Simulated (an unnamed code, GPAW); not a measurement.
## Ru chain with one N atom in line: current against bias, fitted and tested on a withheld row

System: Ru chain with one N atom in line, 16 Ru and 1 N in the cell. Cell as run: a = 9.000, b = 9.000, c = 37.169 Å, angles 90.0, 90.0, 90.0°, 17 atoms.

Method: unnamed-code plane waves; relaxation of the junction with the lead ends held; GPAW LCAO, PAW setups; Landauer transmission from Green's functions with principal layers (ASE), zero bias (GPAW 26.7.0). Settings shared by all rows: DZP basis, PBE, grid spacing 0.18 Å, smearing width 0.1 eV, energies (-2, 2, 0.025) eV, broadening 0.0001 eV, 1×1×2 SCF mesh, 10 k-points along the leads, period 11.25 Å, temperature 300 K. The run had no spin polarisation, so a magnetic state, which chains and small molecules with open shells often have, wasn't tested. The currents use the zero-bias T(E) throughout, which holds only while the bias is small against the distance to the nearest feature.

Current through one cell, from the zero-bias transmission. not self-consistent under bias; the bias window is split evenly.

Results; the value marked ? is withheld:

```
bias (V)  current (μA)
     0.1          19.8
     0.2          39.6
     0.5             ?
       1         194.9
     1.5         289.6
       2         381.8
```

Q: What current should the row at bias = 0.5 V hold? Fit a suitable law to the other rows.

**Law.** With a transmission fixed at zero bias and a window split evenly, the current is odd in the bias: the first term is the conductance and the next ones follow the change of the transmission across the window. In symbols, I = c1 V + c3 V³ + c5 V⁵, with current in μA.

**Fit.** Least squares on 5 rows gives c1 = 196.939, c3 = -2.0391 and c5 = 0.13271.

```
bias (V)  computed     fit  computed − fit
     0.1      19.8   19.69            0.11
     0.2      39.6   39.37            0.23
       1     194.9  195.03           -0.13
     1.5     289.6  289.53            0.07
       2     381.8  381.81           -0.01
```

In this fit the linear term is a conductance of 2.54 G₀ (G₀ = 77.48 μS).

**Prediction.** At bias = 0.5 V the law predicts 98.22 μA. The computed value is 98.5 μA, 0.28 above the prediction (0.3 % of it). The row lies between fitted rows, so this is an interpolation. The miss is 2.1 times the rms residual of the fit, 0.13.

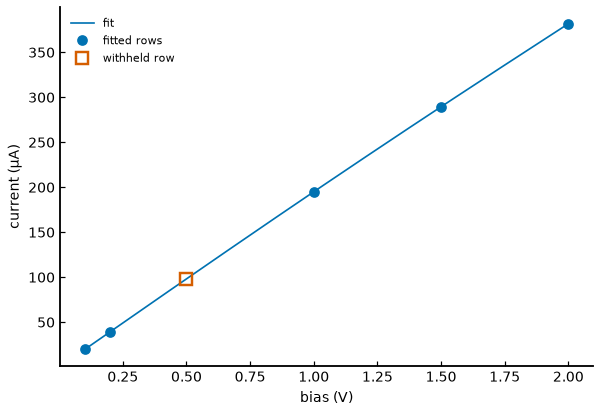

The rows, the fitted law and the withheld row.

Cost of the run (GPAW, transmission, PBE, LCAO, Ru16N, 17 atoms, k-mesh 1×1×2, basis dzp, transverse mesh 1×1): 5.7 min of wall time on 1 thread of Intel Xeon 6975P-C (Granite Rapids), shared host.

[Logs are printed without paths, hosts, clocks, repeated set-up lines and the standing remarks that a program may print on its own settings, such as how far it seeks lower states.]

[Hosts, paths, dates, database ids (printed as entryN), source tags and the programs' standing remarks are cut or masked in the printed files.]
